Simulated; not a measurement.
# Simulated STM of Nb2COS MXene, 3 layers, AB, part 2 of 3

What would an STM show on Nb2COS MXene, 3 layers, AB at several biases?

Plane-wave DFT, r2SCAN-D4, built-in PAW (the session's first sound run).

So far. Step 2 (Relaxing the slab): The lattice constant a goes from 3.151 to 3.192 Å.

## (3) Images and spectra

This step: plane-wave DFT, r2SCAN-D4, built-in PAW; Tersoff-Hamann images.

In the Tersoff-Hamann model the current follows the density of the states between the Fermi level and the bias, at the tip's place. That density is a faint tail, so the mesh is dense, empty bands are added and converged tightly, and narrow windows give the spectrum.

The cell differs from the one that the last finished run ended in (c 74.976 → 38.520 Å).

Input file input.yaml:

```yaml
crystal:
  lattice:
    - [3.1921195702, 0.0, 0.0]
    - [-1.5960597851, 2.7644566397, 0.0]
    - [0.0, 0.0, 38.5199768759]
  atoms:
    - { symbol: S, position: [0.3333333333, 0.6666666667, 0.2206647223] }
    - { symbol: Nb, position: [0.6666666667, 0.3333333333, 0.2634433705] }
    - { symbol: C, position: [0.0, 0.0, 0.2953953418] }
    - { symbol: Nb, position: [0.3333333333, 0.6666666667, 0.3273875664] }
    - { symbol: O, position: [0.6666666667, 0.3333333333, 0.3539106297] }
    - { symbol: S, position: [0.6666666667, 0.3333333333, 0.4393346673] }
    - { symbol: Nb, position: [0.0, 0.0, 0.4821007389] }
    - { symbol: C, position: [0.3333333333, 0.6666666667, 0.5140526255] }
    - { symbol: Nb, position: [0.6666666667, 0.3333333333, 0.5460176582] }
    - { symbol: O, position: [0.0, 0.0, 0.5725401186] }
    - { symbol: S, position: [0.3333333333, 0.6666666667, 0.6461152205] }
    - { symbol: Nb, position: [0.6666666667, 0.3333333333, 0.6888208877] }
    - { symbol: C, position: [0.0, 0.0, 0.7208043428] }
    - { symbol: Nb, position: [0.3333333333, 0.6666666667, 0.7527940691] }
    - { symbol: O, position: [0.6666666667, 0.3333333333, 0.7793352777] }
kpoints:
  mp_grid: { grid: [24, 24, 1] }
hamiltonian:
  xc: r2scan
  dispersion: d4
scf:
  occupations: { method: fermi_dirac, width: 0.05 }
  convergence: { dr2_threshold: 1.0e-09 }
  n_extra_bands: 24
efield:
  axis: 3
  dipole_correction: true
  ramp_position: 0.97
  ramp_width: 0.06
output:
  band_densities:
    - { e_range: [-0.8, 0] }
    - { e_range: [-2.0, 0] }
    - { e_range: [-3.0, 0] }
    - { e_range: [0, 0.8] }
    - { e_range: [0, 2.0] }
    - { e_range: [0, 3.0] }
    - { e_range: [-3.0, -2.8] }
    - { e_range: [-2.8, -2.6] }
    - { e_range: [-2.6, -2.4] }
    - { e_range: [-2.4, -2.2] }
    - { e_range: [-2.2, -2.0] }
    - { e_range: [-2.0, -1.8] }
    - { e_range: [-1.8, -1.6] }
    - { e_range: [-1.6, -1.4] }
    - { e_range: [-1.4, -1.2] }
    - { e_range: [-1.2, -1.0] }
    - { e_range: [-1.0, -0.8] }
    - { e_range: [-0.8, -0.6] }
    - { e_range: [-0.6, -0.4] }
    - { e_range: [-0.4, -0.2] }
    - { e_range: [-0.2, 0.0] }
    - { e_range: [0.0, 0.2] }
    - { e_range: [0.2, 0.4] }
    - { e_range: [0.4, 0.6] }
    - { e_range: [0.6, 0.8] }
    - { e_range: [0.8, 1.0] }
    - { e_range: [1.0, 1.2] }
    - { e_range: [1.2, 1.4] }
    - { e_range: [1.4, 1.6] }
    - { e_range: [1.6, 1.8] }
    - { e_range: [1.8, 2.0] }
    - { e_range: [2.0, 2.2] }
    - { e_range: [2.2, 2.4] }
    - { e_range: [2.4, 2.6] }
    - { e_range: [2.6, 2.8] }
    - { e_range: [2.8, 3.0] }
  band_residual_tolerance: 0.0001
  dos: { projected: true, e_range: [-5, 4] }
  write_potential: true
  write_density: true
  volumetric_format: npy
```

Command:

```
$ dft run input.yaml --threads 4 --pin off --max-ram 12288MiB --backend cpu --events-out ev --progress --plain --runs-dir out
```

Numbers of over 12 decimals in the logs are rounded to 6 here.

The log of the run:

```text
[...]
Crystal: 15 atoms, lattice volume = 339.919 Å³
Basis set: ecut = 500 eV, 8607 PW (Γ), exchange–correlation on 96×96×1152 points (64 copies of the dense FFT grid, shifted against one another)
Bands: 87, of which v1, the nominal top of the filled ones, is band 63 counted from 1 (62 counted from 0)
Symmetry: 6 space group operations
[...]
k-points: 61 of 576 (time reversal used)
[...]
SCF iter   1: F=—  HF=-32574.902483 eV  |F-HF|=—  |Δ(HF+E_count)|=         —  Δρ=1.78e-2  dr2=5.90e1  dr2_τ=8.98e-1  ethr=1.77e-3  p=0.087 e·Å  D=4.63e-2 V/Å  ΔV_dip=-1.78 eV  dr2_dipole=5.67e1  V_vac-E_F(+/−)=4.48/6.26 eV  ⟨swp⟩=8.1  Hψ=27434  notcnv=0  defer=489
efield: sawtooth ramp at fractional position 0.9700 (set: `efield.ramp_position`, or a place that a band, a saddle search or an elastic batch's reference lends), width 0.0600; the density the first Hamiltonian is built on has a dipole p = 0.087 e·Å; the dipole correction subtracts the counter field D = 4.63e-2 V/Å, which shifts the + side's vacuum level by -1.78 eV against the − side's; the planar-averaged density in the ramp window peaks in size at 5.1e-5 e/Å³
[...]
SCF iter   2: F=—  HF=-32574.427451 eV  |F-HF|=—  |Δ(HF+E_count)|=   4.75e-1  Δρ=1.11e-2  dr2=2.45e0  dr2_τ=1.49e-1  ethr=1.77e-3  p=0.009 e·Å  D=4.93e-3 V/Å  ΔV_dip=-0.19 eV  dr2_dipole=7.14e-2  V_vac-E_F(+/−)=5.68/5.87 eV  ⟨swp⟩=2.6  Hψ=8997  notcnv=0  defer=866
[...]
SCF iter  18: F=-32574.329922 eV  HF=-32574.329922 eV  |F-HF|=1.71e-10  |Δ(HF+E_count)|=  7.64e-11  Δρ=4.89e-8  dr2=8.36e-11  dr2_τ=9.27e-13  ethr=1.00e-12  p=0.003 e·Å  D=1.58e-3 V/Å  ΔV_dip=-0.06 eV  dr2_dipole=1.78e-12  V_vac-E_F(+/−)=5.56/5.63 eV  ⟨swp⟩=1.0  Hψ=5570  notcnv=0
SCF 1 converged in 18 iterations: F = -32574.329922 eV  dr2 = 8.36e-11
[...]
NSCF: frozen V_eff on 7 k-points
efield: sawtooth ramp at fractional position 0.9700 (kept from the solve that this one continues, or follows in the run), width 0.0600; the density the first Hamiltonian is built on has a dipole p = 0.003 e·Å; the dipole correction subtracts the counter field D = 1.58e-3 V/Å, which shifts the + side's vacuum level by -0.06 eV against the − side's; the planar-averaged density in the ramp window peaks in size at 3.0e-6 e/Å³
[...]
SCF converged after 18 iterations
an eigenvalue changed by more than its tolerance at an iteration that met the thresholds in force, so the SCF went on 2 times, its first undamped step at iteration 13: the last check found none over its tolerance
Free energy (F): -32574.329922 eV
[...]
Internal energy: -32574.289887 eV  (E = F + TS)
E sigma→0 (E₀):  -32574.309905 eV
Entropy (-TS):   -0.040035 eV (-2.669 meV/atom)
Fermi energy:    5.944802 eV
Dipole field:    D = 0.001581 V/Å  (p = 0.002969 e·Å, saw-weighted, corrected)
Work function:   Φ+ = 5.5644 eV   Φ− = 5.6253 eV
Levels:          The Fermi level and band energies are counted from a zero that moves with the ramp; work functions are not
[...]
--- Band table (eV; the first three rows and the last of 61) ---
  k-point 0: bands = [... 59 lower, 5.1604, 5.3149, 5.3149, 5.3342, 5.3342, 5.3465, 5.3465, 5.7598, ... 20 higher]
  k-point 1: bands = [... 59 lower, 4.9032, 5.4382, 5.4487, 5.4648, 5.5932, 5.6017, 5.6122, 5.9123, ... 20 higher]
  k-point 2: bands = [... 59 lower, 4.6095, 5.3492, 5.3734, 5.3957, 5.9042, 5.9079, 5.9185, 6.2199, ... 20 higher]
  k-point 60: bands = [... 59 lower, 2.4890, 6.4850, 6.4897, 6.4951, 6.7158, 6.7196, 6.7240, 7.4114, ... 20 higher]
--- Band densities, each state counted as filled ---
  window                                       electrons  max residual (eV)  cut levels
  e_range: [-0.8, 0]                            3.006944             2.5e-6           0
  e_range: [-2, 0]                              8.027778             3.0e-6           0
  e_range: [-3, 0]                             15.340278             3.0e-6           0
  e_range: [0, 0.8]                             3.774306             4.7e-5           0
  e_range: [0, 2]                              14.836806             4.7e-5           0
  e_range: [0, 3]                              28.013889             4.7e-5           0
  e_range: [-3, -2.8]                           1.208333             1.9e-6           0
  e_range: [-2.8, -2.6]                         2.107639             2.5e-6           0
  e_range: [-2.6, -2.4]                         1.718750             2.3e-6           0
  e_range: [-2.4, -2.2]                         0.982639             2.3e-6           0
  e_range: [-2.2, -2]                           1.295139             2.4e-6           0
  e_range: [-2, -1.8]                           1.145833             3.0e-6           0
  e_range: [-1.8, -1.6]                         0.750000             2.9e-6           0
  e_range: [-1.6, -1.4]                         0.854167             2.4e-6           0
  e_range: [-1.4, -1.2]                         0.687500             2.6e-6           0
  e_range: [-1.2, -1]                           0.833333             2.4e-6           0
  e_range: [-1, -0.8]                           0.750000             2.1e-6           0
  e_range: [-0.8, -0.6]                         1.076389             2.2e-6           0
  e_range: [-0.6, -0.4]                         0.923611             2.0e-6           0
  e_range: [-0.4, -0.2]                         0.416667             2.0e-6           0
  e_range: [-0.2, 0]                            0.590278             2.5e-6           0
  e_range: [0, 0.2]                             1.253472             5.6e-6           0
  e_range: [0.2, 0.4]                           0.916667             1.4e-5           0
  e_range: [0.4, 0.6]                           0.708333             4.7e-5           0
  e_range: [0.6, 0.8]                           0.895833             3.2e-5           0
  e_range: [0.8, 1]                             0.937500             1.6e-5           0
  e_range: [1, 1.2]                             0.645833             1.6e-5           0
  e_range: [1.2, 1.4]                           2.281250             4.2e-5           0
  e_range: [1.4, 1.6]                           2.583333             3.1e-5           0
  e_range: [1.6, 1.8]                           3.208333             2.7e-5           0
  e_range: [1.8, 2]                             1.406250             9.9e-6           0
  e_range: [2, 2.2]                             0.916667             1.5e-5           0
  e_range: [2.2, 2.4]                           2.125000             3.0e-5           0
  e_range: [2.4, 2.6]                           2.750000             3.4e-5           0
  e_range: [2.6, 2.8]                           4.000000             4.6e-5           0
  e_range: [2.8, 3]                             3.385417             3.9e-5           0
```

Wall time 4.5 min (4 threads of Arm Neoverse V1, shared host); peak memory 3.2 GiB.

In the SCF lines HF is the Harris–Foulkes energy and dr2 the Hartree energy of the density residual, in eV; the loop may stop once dr2 is under the threshold and the program's other checks hold. Hψ counts applications of the Hamiltonian.

Numbers from this step:

* energy at zero smearing: -32574.3099 eV
* work function, upper face: 5.564 eV
* work function, lower face: 5.625 eV
* dipole along the normal: 0.002969 e·Å
* decay constant at -0.8 V: 1.420 Å⁻¹
* decay constant at -2 V: 1.475 Å⁻¹
* decay constant at -3 V: 1.502 Å⁻¹
* decay constant at +0.8 V: 1.248 Å⁻¹
* decay constant at +2 V: 1.230 Å⁻¹
* decay constant at +3 V: 1.043 Å⁻¹
* step between the vacuum levels: -0.06089 eV

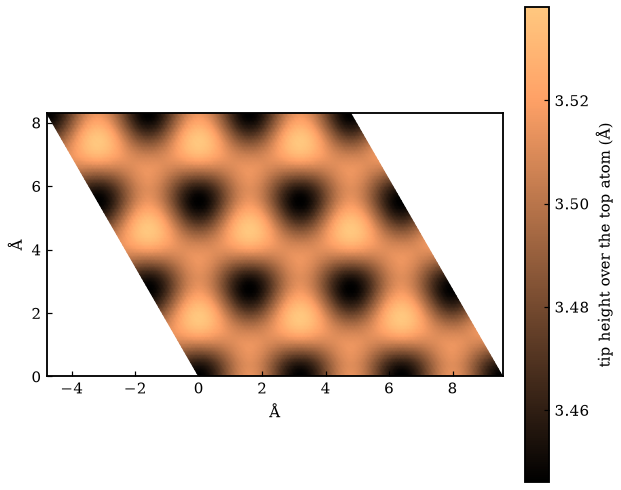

Tip height over the top atom over a1 and a2. Constant current at the density 5.488e-06 e/Å^3, sample bias +2 V. The cell is repeated, with its origin at the lower left corner.

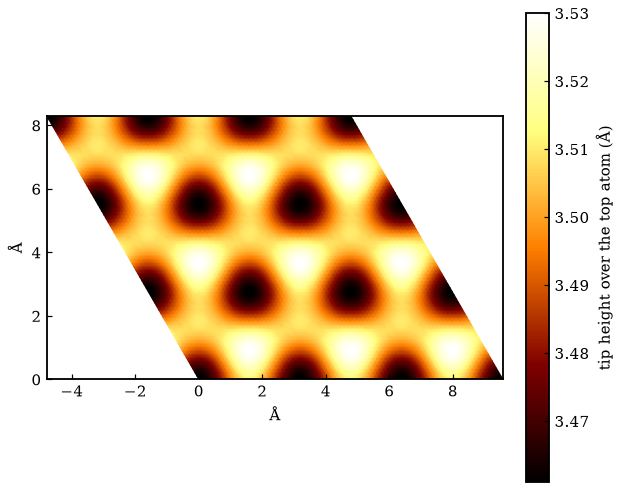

Tip height over the top atom over a1 and a2. Constant current at the density 1.681e-05 e/Å^3, sample bias +3 V. The cell is repeated, with its origin at the lower left corner.

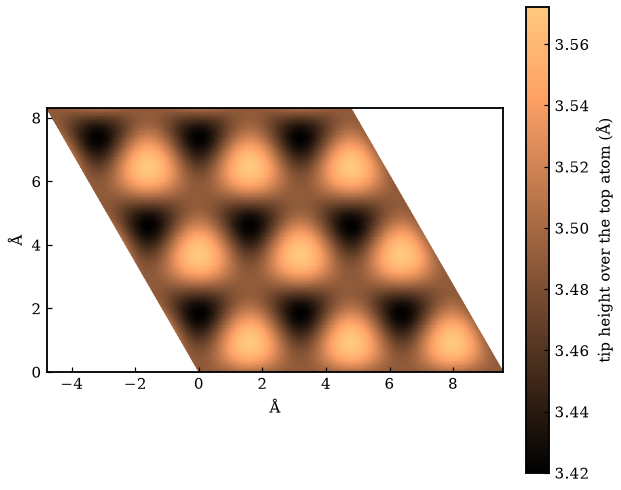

Tip height over the top atom over a1 and a2. Constant current at the density 5.348e-07 e/Å^3, sample bias -0.8 V. The cell is repeated, with its origin at the lower left corner.

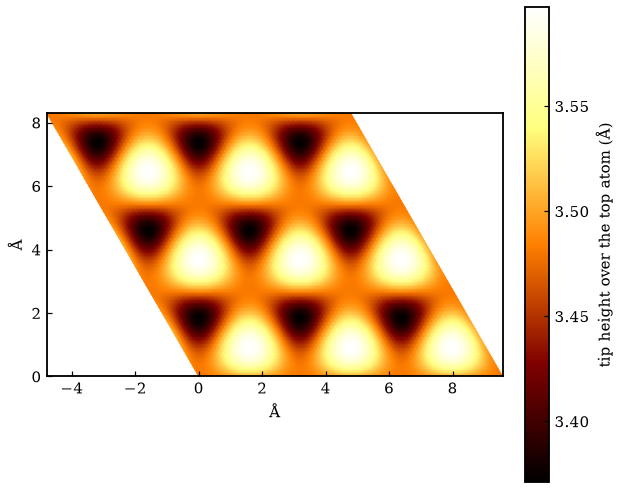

Tip height over the top atom over a1 and a2. Constant current at the density 2.155e-06 e/Å^3, sample bias -3 V. The cell is repeated, with its origin at the lower left corner.

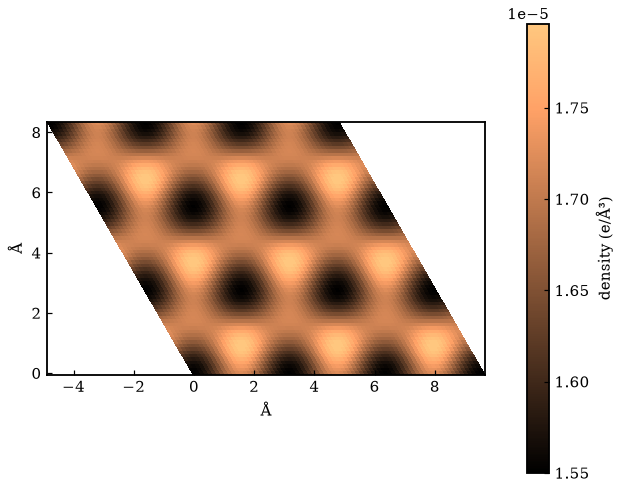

Density over a1 and a2. Constant height 3.5 Å over the top atom, sample bias +3 V. The cell is repeated, with its origin at the lower left corner.

Local density of states 4 A over the top atom against energy, zero at the Fermi level; values in e/(Å³ eV):

```csv
energy (eV),mean over the cell,over O (atom 15),over Nb (atom 14),over C (atom 13)
-2.90,6.3e-8,1.1e-7,3.3e-8,5.2e-8
-2.30,1.7e-7,2.0e-7,1.6e-7,1.6e-7
-1.90,1.7e-7,2.0e-7,1.3e-7,1.6e-7
-1.30,1.6e-7,2.1e-7,1.2e-7,1.7e-7
-0.70,1.9e-7,2.3e-7,1.4e-7,2.0e-7
-0.30,3.8e-8,4.4e-8,3.4e-8,3.8e-8
-0.10,2.5e-7,2.7e-7,2.3e-7,2.4e-7
0.30,6.4e-7,6.9e-7,6.1e-7,6.2e-7
0.70,4.5e-7,5.3e-7,4.3e-7,3.9e-7
1.30,1.1e-6,9.3e-7,1.3e-6,9.9e-7
1.90,7.0e-7,7.0e-7,7.5e-7,6.5e-7
2.30,6.4e-7,7.5e-7,6.2e-7,5.5e-7
2.90,1.3e-5,1.3e-5,1.3e-5,1.3e-5
```

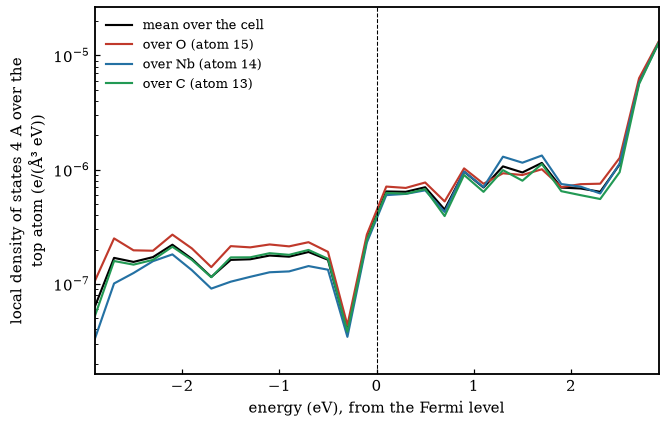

Local density of states 4 A over the top atom, plotted against energy.

States from 0 to 0.8 eV. Table of planar mean of the window's density by height over the top atom:

```
height over the top atom (Å)  planar mean of the window's density (e/Å³)
                        1.50                                      3.2e-4
                        1.75                                      1.6e-4
                        2.00                                      8.1e-5
                        2.25                                      4.2e-5
                        2.50                                      2.2e-5
                        2.75                                      1.1e-5
                        3.00                                      6.0e-6
                        3.25                                      3.2e-6
                        3.50                                      1.7e-6
                        3.75                                      9.1e-7
                        4.00                                      4.9e-7
                        4.25                                      2.6e-7
                        4.50                                      1.4e-7
                        4.75                                      7.6e-8
                        5.00                                      4.1e-8
                        5.25                                      2.2e-8
                        5.50                                      1.2e-8
                        5.75                                      6.5e-9
                        6.00                                      3.6e-9
                        6.25                                      1.9e-9
                        6.50                                      1.1e-9
                        6.75                                     5.8e-10
                        7.00                                     3.2e-10
```

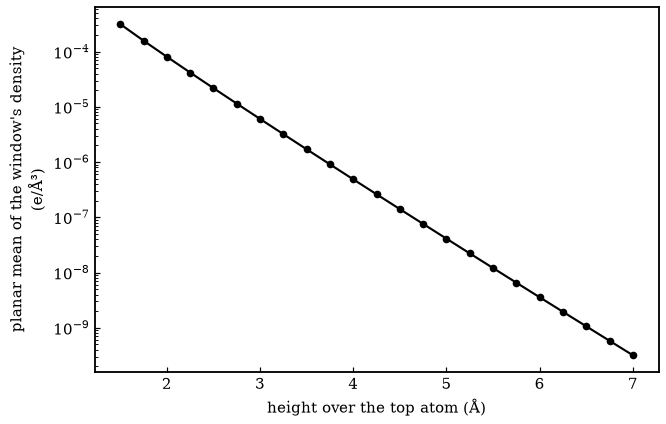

Planar mean of the window's density, plotted against height over the top atom.

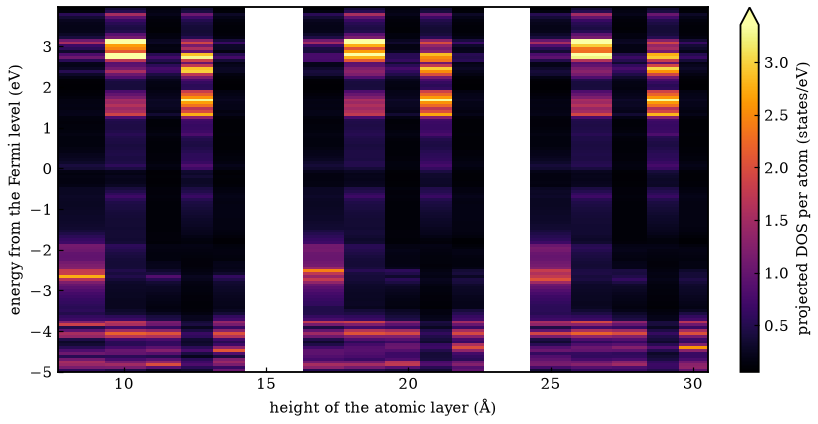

Projected DOS per atom over height of the atomic layer and energy from the Fermi level. Layers: S Nb C Nb O S Nb C Nb O S Nb C Nb O from below.

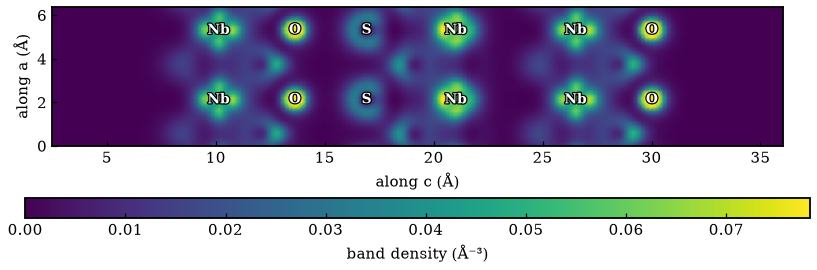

Band density in the ca plane at fractional y = 0.333, with atoms of Nb and O and S within 0.2 Å of it. The far vacuum is left out of the map.

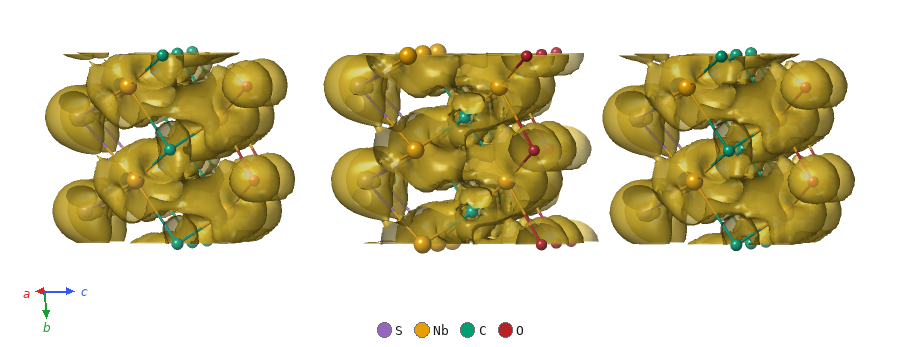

Surface of band density = 0.015 Å⁻³, which holds about 70 % of the integral of its size. 2×2×1 cells are drawn. Bonds to atoms that aren't drawn are left out.

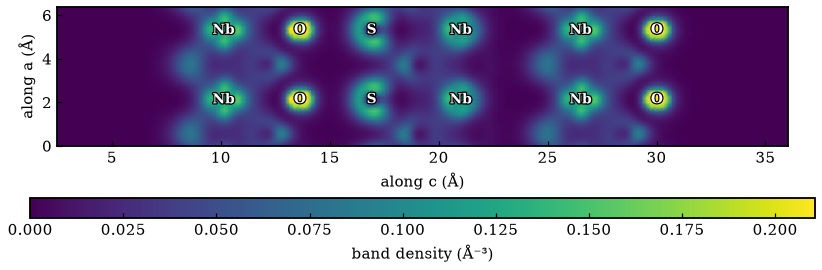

Band density in the ca plane at fractional y = 0.333, with atoms of Nb and O and S within 0.2 Å of it. The far vacuum is left out of the map.

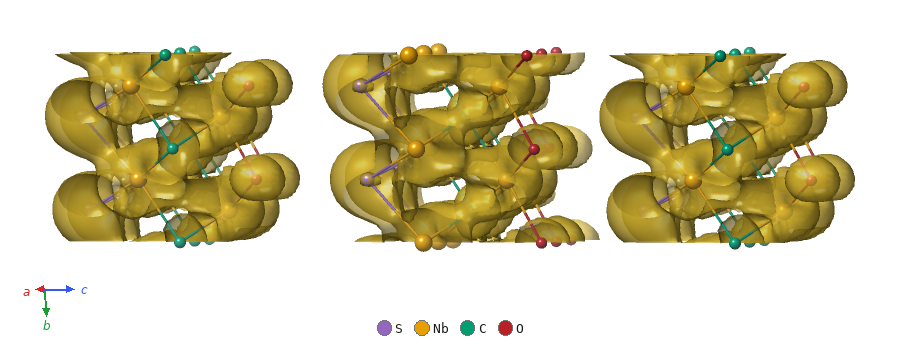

Surface of band density = 0.039 Å⁻³, which holds about 70 % of the integral of its size. 2×2×1 cells are drawn. Bonds to atoms that aren't drawn are left out.

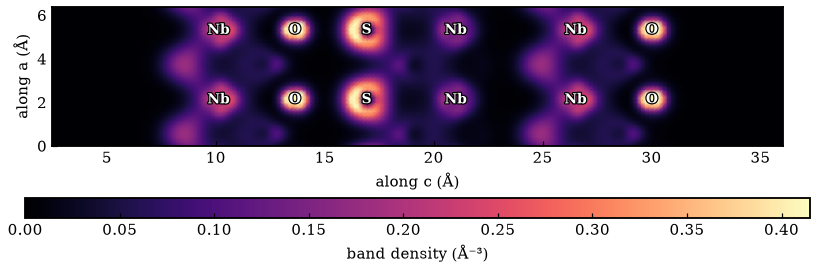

Band density in the ca plane at fractional y = 0.333, with atoms of Nb and O and S within 0.2 Å of it. The far vacuum is left out of the map.

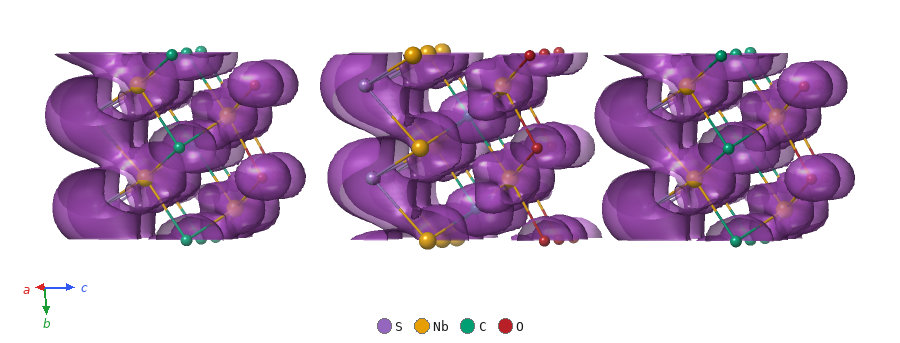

Surface of band density = 0.071 Å⁻³, which holds about 70 % of the integral of its size. 2×2×1 cells are drawn. Bonds to atoms that aren't drawn are left out.

By hand: a state at energy E under a flat barrier decays with κ = 0.512 √(barrier in eV) Å⁻¹. For the window at +0.8 V the mean barrier is 5.56 − (+0.40) = 5.16 eV, so κ = 1.16 Å⁻¹ for states at the zone centre; the fit gives 1.25 Å⁻¹. It is larger, as for states with momentum along the surface, which decay faster.

Over the biases and setpoints the corrugation runs from 0.070 to 0.23 Å.

(Continued in part 3 of 3.)

[Logs are printed without paths, hosts, clocks, repeated set-up lines and the standing remarks that a program may print on its own settings, such as how far it seeks lower states.]

[Hosts, paths, dates, database ids (printed as entryN), source tags and the programs' standing remarks are cut or masked in the printed files.]
